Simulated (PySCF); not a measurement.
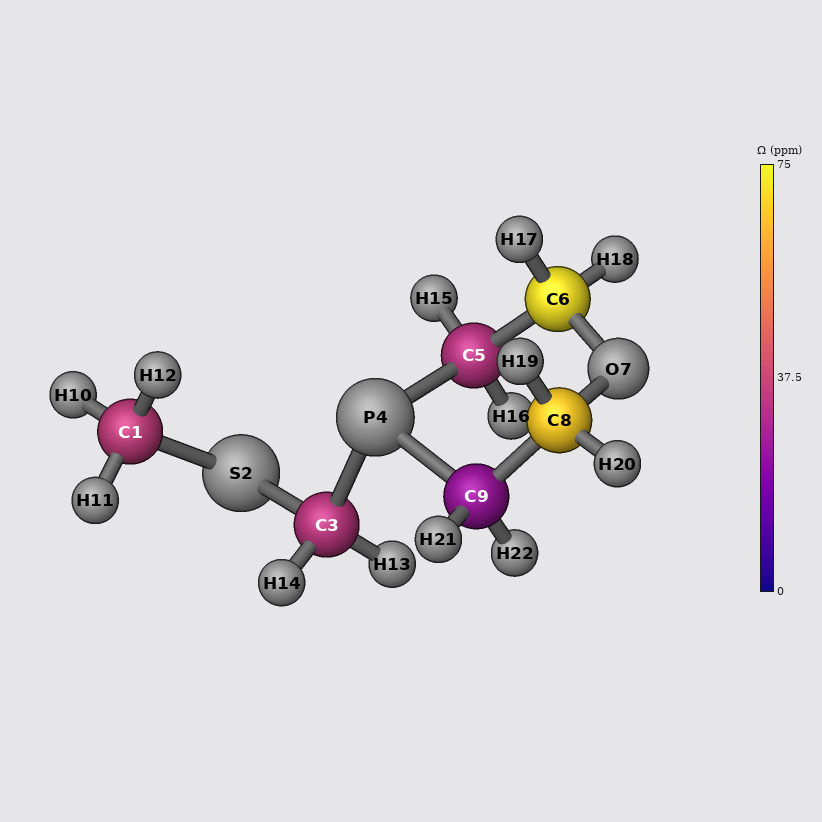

The C atoms are coloured by the span of their shielding tensor. The computed structure is the end point of a GFN2-xTB optimisation. No frequency run is at hand to confirm it as a minimum. Level of theory: GIAO PBE0/pcSseg-1 NMR shielding, non-relativistic, gas phase (PySCF 2.14.0). Principal shieldings σ11 ≤ σ22 ≤ σ33, span Ω = σ33 − σ11, skew κ = 3(σiso − σ22)/Ω.

Give the shielding tensors of the C atoms.

| atom | σ11 | σ22 | σ33 | σiso | Ω | κ |
| --- | --- | --- | --- | --- | --- | --- |
| C1 | 149.5 | 164.7 | 185.0 | 166.4 | 35.5 | 0.15 |
| C3 | 124.6 | 144.2 | 158.9 | 142.6 | 34.2 | −0.14 |
| C5 | 135.5 | 157.3 | 168.9 | 153.9 | 33.4 | −0.30 |
| C6 | 89.5 | 98.3 | 161.2 | 116.3 | 71.6 | 0.75 |
| C8 | 91.7 | 99.4 | 159.2 | 116.8 | 67.5 | 0.77 |
| C9 | 142.1 | 154.9 | 167.2 | 154.7 | 25.1 | −0.02 |

Shieldings and span in ppm.

The geometry is semi-empirical. Around P such bond lengths and angles can be off by a tenth of an ångström or more and by several degrees, and values that hang on the shape move with them.

Timing: the PBE0/pcSseg-1 NMR shielding run behind this (22 atoms in its input) took 1.7 min of wall time on one thread of Arm Neoverse N1, with a peak memory of 1.1 GiB. The host was shared, so the time is rough.
